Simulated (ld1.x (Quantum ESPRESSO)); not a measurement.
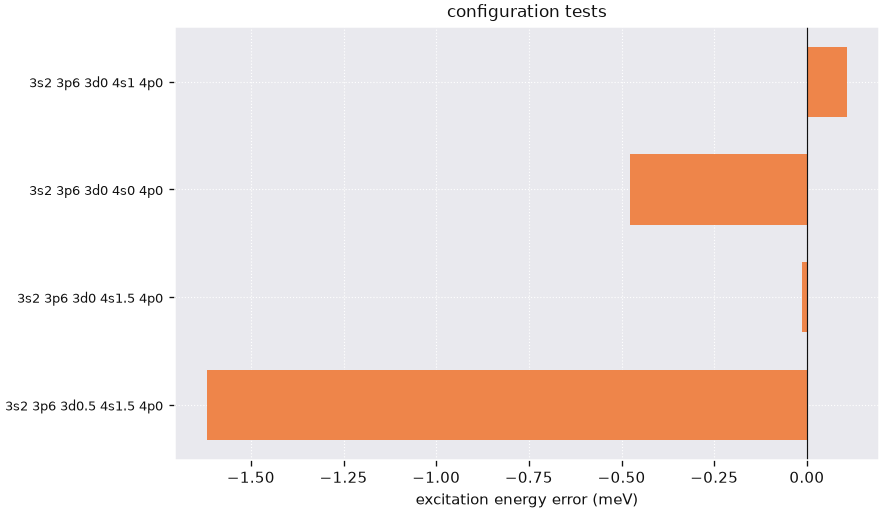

Fig. 1: Errors, all-electron minus pseudo, of the energies of valence configurations relative to the unpolarised reference 3s2 3p6 3d0 4s2 4p0. Not all tests gave a result: test run stopped at test 5 of 9 (negative rho).

- Worst configuration: 3s2 3p6 3d0.5 4s1.5 4p0 (neutral): the error is -1.6 meV on an all-electron energy of +1.02 eV relative to the reference, or 0.16 %.
- Configurations within 10 meV and within 50 meV: 4 and 4 of 4.

Run report: Ca, pseudopotential generation (part 1 of 2)

- system: calcium (Ca, Z = 20), core [Ne], reference valence 3s2 3p6 3d0 4s2 4p0, valence charge 10.
- method: PAW potential, LDA (PZ), scalar-relativistic, made with ld1.x (Quantum ESPRESSO) 7.5

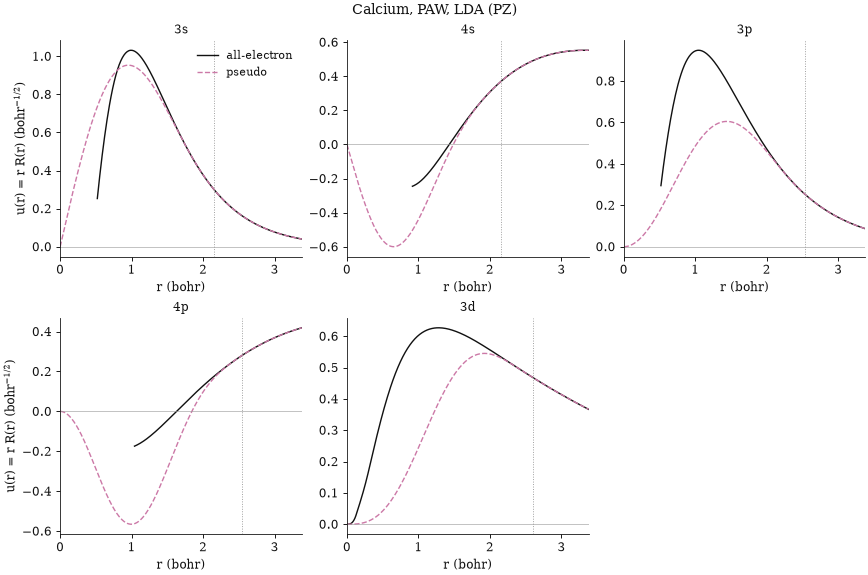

Fig. 2: Pseudo-waves (dashed) against the all-electron radial functions (solid). Dotted lines mark the matching radii. The innermost oscillations of some all-electron curves aren't drawn. Pseudo-waves: 3s has no node; 4s has a node at about 1.5 bohr; 3p has no node; 4p has a node at about 1.8 bohr; 3d has no node. A node in 4s and 4p is allowed, since a lower shell of the same l is also in the valence.

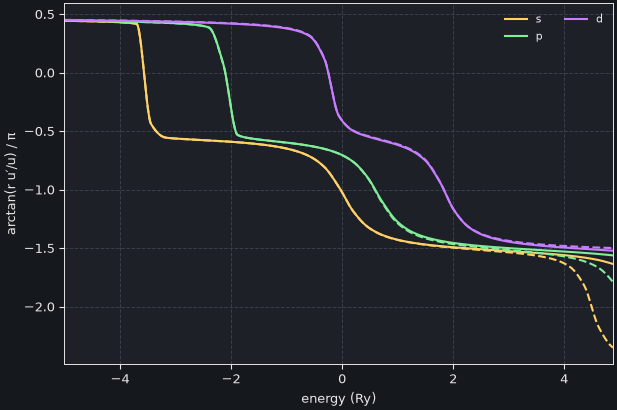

Fig. 3: Unwrapped phase arctan(r u′/u) in units of π against energy, all-electron (solid) and pseudo (dashed); the pseudo phase is matched to the all-electron one at the reference energy. Here u = r R(r). A near-vertical step is a level narrower than the spacing of the points behind the curves.

- Range over which the phases agree within 0.05 rad: s: up to about 3.2 Ry; p: up to about 3.0 Ry; d: up to about 4.3 Ry.
- Ghost states: Going away from the reference energies, the phases part by more than π/2 in: s at about 4.6 Ry (above its reference energy, pseudo phase lower). Such a step is either a state that only one of the two atoms has or an ordinary level shifted in energy. The separate test gives: no ghost state below the valence levels in the s, p, d, f channels.

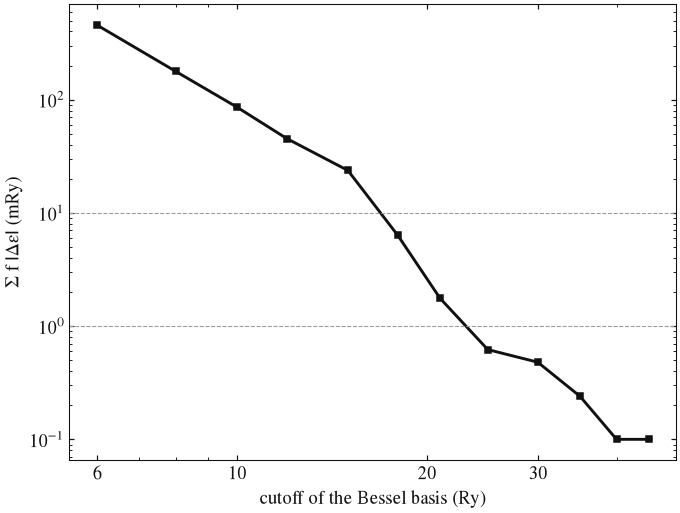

Fig. 4: The pseudo-atom Hamiltonian at the reference potential is diagonalised in spherical Bessel functions (20 bohr box) up to the cutoff. Curve: occupation-weighted sum of the valence levels' distances from their values at 400 Ry.

- Error at 18 Ry: about 6.3 mRy.
- Cutoffs for 10 and 1 mRy in the occupation-weighted sum of levels: 18 Ry and 25 Ry, on the ladder of cutoffs that was run.

These pictures come from the run below.

**Input file**
```
 &input
   title='Ca', zed=20., rel=1, dft='PZ', iswitch=3,
   config='[Ar] 3d0 4s2 4p0',
   nld=3, rlderiv=2.85, eminld=-5.0, emaxld=5.0, deld=0.02
 /
 &inputp
   pseudotype=3, lpaw=.true., tm=.true., lloc=-1, rcloc=2.50,
   nlcc=.true., new_core_ps=.true.,
   which_augfun='PSQ', rmatch_augfun_nc=.true.,
   file_pseudopw='Ca.UPF', file_wfcaegen='ae.wfc', file_wfcncgen='nc.wfc', file_beta='beta', file_chi='chi', file_wfcusgen='us.wfc'
 /
6
3S  1  0   2.00   0.00  1.75  2.15  0.0
4S  2  0   2.00   0.00  1.75  2.15  0.0
3P  2  1   6.00   0.00  1.90  2.54  0.0
4P  3  1   0.00   0.00  1.90  2.54  0.0
3D  3  2   0.00   0.00  2.15  2.60  0.0
3D  3  2   0.00   2.00  2.15  2.60  0.0
 &test
   configts(1)='3s2 3p6 3d0 4s2 4p0'
 /
```

**Input of the test run**
```
 &input
   title='Ca', zed=20., rel=1, dft='PZ', iswitch=2,
   config='[Ar] 3d0 4s2 4p0'
 /
 &test
   file_pseudo='Ca.UPF', nconf=10,
   configts(1)='3s2 3p6 3d0 4s2 4p0',
   configts(2)='3s2 3p6 3d0 4s1 4p0',
   configts(3)='3s2 3p6 3d0 4s0 4p0',
   configts(4)='3s2 3p6 3d0 4s1.5 4p0',
   configts(5)='3s2 3p6 3d0.5 4s1.5 4p0',
   configts(6)='3s2 3p5 3d0 4s2 4p0',
   configts(7)='3s1 3p6 3d0 4s2 4p0',
   configts(8)='3s2 3p6 3d0 4s1 4p1',
   configts(9)='3s2 3p6 3d0 4s1 4p0', lsdts(9)=1,
   configts(10)='3s2 3p6 3d0 4s1.5 4p0', lsdts(10)=1
 /
```

Run as:
```bash
ld1.x < Ca.in > Ca.out
```

**The program's output**
```
     Program LD1 v.7.5
     --------------------------- All-electron run ----------------------------

     Ca
     scalar relativistic calculation

     atomic number is 20.00
     dft =PZ   lsd =0 sic =0 latt =0  beta=0.20 tr2=1.0E-14
     Exchange-correlation= PZ
                           (   1   1   0   0   0   0   0)
     mesh =1169 r(mesh) =  99.90979 a.u. xmin = -7.00 dx = 0.01250
     1 Ry =  13.60569312 eV, c = 137.03599908

     n l     nl                  e(Ry)          e(Ha)          e(eV)
     1 0     1S 1( 2.00)      -289.4392      -144.7196     -3938.0213
     2 0     2S 1( 2.00)       -30.3638       -15.1819      -413.1205
     2 1     2P 1( 6.00)       -24.5916       -12.2958      -334.5861
     3 0     3S 1( 2.00)        -3.4414        -1.7207       -46.8227
     3 1     3P 1( 6.00)        -2.0563        -1.0281       -27.9772
     3 2     3D 1( 0.00)        -0.1567        -0.0783        -2.1319
     4 0     4S 1( 2.00)        -0.2844        -0.1422        -3.8688
     4 1     4P 1( 0.00)        -0.1059        -0.0530        -1.4413

     final scf error:  8.2E-15 reached in  23 iterations

     Etot =   -1357.377839 Ry,    -678.688920 Ha,  -18468.066335 eV

     Ekin =    1365.740427 Ry,     682.870214 Ha,   18581.845137 eV
     Encl =   -3227.098471 Ry,   -1613.549235 Ha,  -43906.911472 eV
     Eh   =     572.580625 Ry,     286.290313 Ha,    7790.356278 eV
     Exc  =     -68.600421 Ry,     -34.300211 Ha,    -933.356278 eV

     normalization and overlap integrals

     s(1S/1S) =  1.000000  <r> =   0.0770  <r2> =    0.0080  r(max) =   0.0506
     s(2S/2S) =  1.000000  <r> =   0.3655  <r2> =    0.1583  r(max) =   0.3025
     s(2P/2P) =  1.000000  <r> =   0.3284  <r2> =    0.1335  r(max) =   0.2477
     s(3S/3S) =  1.000000  <r> =   1.1584  <r2> =    1.5516  r(max) =   0.9918
     s(3P/3P) =  1.000000  <r> =   1.2740  <r2> =    1.9199  r(max) =   1.0427
     s(3D/3D) =  1.000000  <r> =   2.3275  <r2> =    7.5803  r(max) =   1.2895
     s(4S/4S) =  1.000000  <r> =   3.9719  <r2> =   18.1334  r(max) =   3.3343
     s(4P/4P) =  1.000000  <r> =   5.3404  <r2> =   33.1686  r(max) =   4.3897

     ------------------------ End of All-electron run ------------------------

     --------------------- Generating PAW atomic setup --------------------

      Generating local potential from pseudized AE potential:
      Matching radius rcloc =   2.5000

      Local pseudo, rcloc= 2.470 Estimated cut-off energy=     3.98 Ry

      Computing core charge for nlcc:

       r > 0.61 : true rho core
      Core charge pseudized with two Bessel functions
      Integrated core pseudo-charge :   5.83
      Wfc-us  3S rcutus= 2.126  Estimated cut-off energy=    12.24 Ry
      Wfc-us  4S rcutus= 2.126  Estimated cut-off energy=    25.34 Ry
      Wfc-us  3P rcutus= 2.533  Estimated cut-off energy=    13.49 Ry
      Wfc-us  4P rcutus= 2.533  Estimated cut-off energy=    25.70 Ry
      Wfc-us  3D rcutus= 2.597  Estimated cut-off energy=    16.95 Ry
      Wfc-us  3D rcutus= 2.597  Estimated cut-off energy=    15.90 Ry

     Required augmentation: PSQ   radius:    2.600000

     Q pseudized with Bessel functions
     Expected ecutrho=      91.3088 due to l1=  2   l2=  2

     Estimated PAW energy = -130.022888 Ryd

     The PAW screened D coefficients
    -1.10518     0.38034     0.00000     0.00000     0.00000     0.00000
     0.38034    -0.00899     0.00000     0.00000     0.00000     0.00000
     0.00000     0.00000    -1.83534    -0.16853     0.00000     0.00000
     0.00000     0.00000    -0.16853    -0.58315     0.00000     0.00000
     0.00000     0.00000     0.00000     0.00000    -0.42236     0.05040
     0.00000     0.00000     0.00000     0.00000     0.05040     0.37063

     The PAW descreened D coefficients (US)
    -1.14968    -0.74812     0.00000     0.00000     0.00000     0.00000
    -0.74812    -1.02865     0.00000     0.00000     0.00000     0.00000
     0.00000     0.00000     0.57301    -0.46996     0.00000     0.00000
     0.00000     0.00000    -0.46996    -1.62116     0.00000     0.00000
     0.00000     0.00000     0.00000     0.00000     0.72916     1.01664
     0.00000     0.00000     0.00000     0.00000     1.01664     1.06415

     ------------------- End of pseudopotential generation -------------------

     --------------------------- All-electron run ----------------------------

     Ca
     scalar relativistic calculation

     atomic number is 20.00
     dft = SLA  PZ   NOGX NOGC   lsd =0 sic =0 latt =0  beta=0.20 tr2=1.0E-14
     Exchange-correlation=  SLA  PZ   NOGX NOGC
                           (   1   1   0   0   0   0   0)
     mesh =1169 r(mesh) =  99.90979 a.u. xmin = -7.00 dx = 0.01250
     1 Ry =  13.60569312 eV, c = 137.03599908

     n l     nl                  e(Ry)          e(Ha)          e(eV)
     1 0     1S 1( 2.00)      -289.4392      -144.7196     -3938.0213
     2 0     2S 1( 2.00)       -30.3638       -15.1819      -413.1205
     2 1     2P 1( 6.00)       -24.5916       -12.2958      -334.5861
     3 0     3S 1( 2.00)        -3.4414        -1.7207       -46.8227
     3 1     3P 1( 6.00)        -2.0563        -1.0281       -27.9772
     3 2     3D 1( 0.00)        -0.1567        -0.0783        -2.1319
     4 0     4S 1( 2.00)        -0.2844        -0.1422        -3.8688
     4 1     4P 1( 0.00)        -0.1059        -0.0530        -1.4413

     final scf error:  8.2E-15 reached in  23 iterations

     Etot =   -1357.377839 Ry,    -678.688920 Ha,  -18468.066335 eV

     Ekin =    1365.740427 Ry,     682.870214 Ha,   18581.845137 eV
     Encl =   -3227.098471 Ry,   -1613.549235 Ha,  -43906.911472 eV
     Eh   =     572.580625 Ry,     286.290313 Ha,    7790.356278 eV
     Exc  =     -68.600421 Ry,     -34.300211 Ha,    -933.356278 eV

     normalization and overlap integrals

     s(1S/1S) =  1.000000  <r> =   0.0770  <r2> =    0.0080  r(max) =   0.0506
     s(2S/2S) =  1.000000  <r> =   0.3655  <r2> =    0.1583  r(max) =   0.3025
     s(2P/2P) =  1.000000  <r> =   0.3284  <r2> =    0.1335  r(max) =   0.2477
     s(3S/3S) =  1.000000  <r> =   1.1584  <r2> =    1.5516  r(max) =   0.9918
     s(3P/3P) =  1.000000  <r> =   1.2740  <r2> =    1.9199  r(max) =   1.0427
     s(3D/3D) =  1.000000  <r> =   2.3275  <r2> =    7.5803  r(max) =   1.2895
     s(4S/4S) =  1.000000  <r> =   3.9719  <r2> =   18.1334  r(max) =   3.3343
     s(4P/4P) =  1.000000  <r> =   5.3404  <r2> =   33.1686  r(max) =   4.3897

     ------------------------ End of All-electron run ------------------------

     Computing logarithmic derivative in   2.85205
     Computing logarithmic derivative in   2.85205
     Computing the partial wave expansion
     R is outside the sphere for l=    0 j= 0.00
     R is outside the sphere for l=    0 j= 0.00
     R is outside the sphere for l=    1 j= 0.00
     R is outside the sphere for l=    1 j= 0.00
     R is outside the sphere for l=    2 j= 0.00
     R is outside the sphere for l=    2 j= 0.00

     ---------------------- Testing the pseudopotential ----------------------

     Ca
     scalar relativistic calculation

     atomic number is 20.00   valence charge is 10.00
     dft = SLA  PZ   NOGX NOGC   lsd =0 sic =0 latt =0  beta=0.20 tr2=1.0E-14
     mesh =1169 r(mesh) =  99.90979 xmin = -7.00 dx = 0.01250

     n l     nl             e AE (Ry)        e PS (Ry)    De AE-PS (Ry)
     1 0     3S   1( 2.00)       -3.44140       -3.44137       -0.00003
     2 1     3P   1( 6.00)       -2.05629       -2.05626       -0.00003
     3 2     3D   1( 0.00)       -0.15669       -0.15668       -0.00002
     2 0     4S   1( 2.00)       -0.28435       -0.28435       -0.00000
     3 1     4P   1( 0.00)       -0.10593       -0.10593       -0.00000

     eps = 5.2E-16  iter =  4

     Etot =   -1357.377839 Ry,    -678.688920 Ha,  -18468.066335 eV
     Etotps =  -130.022886 Ry,     -65.011443 Ha,   -1769.051485 eV

     Ekin =      90.205764 Ry,      45.102882 Ha,    1227.311948 eV
     Encl =    -208.458215 Ry,    -104.229107 Ha,   -2836.218502 eV
     Ehrt =      56.830052 Ry,      28.415026 Ha,     773.212254 eV
     Ecxc =     -68.600488 Ry,     -34.300244 Ha,    -933.357186 eV
     (Ecc =     -18.215108 Ry,      -9.107554 Ha,    -247.829176 eV)

     ---------------------- End of pseudopotential test ----------------------
```

(Continued in part 2.) Outcome of the run: generated.

Run time: the run behind this took 1.1 s of wall time on one thread (processor not recorded).
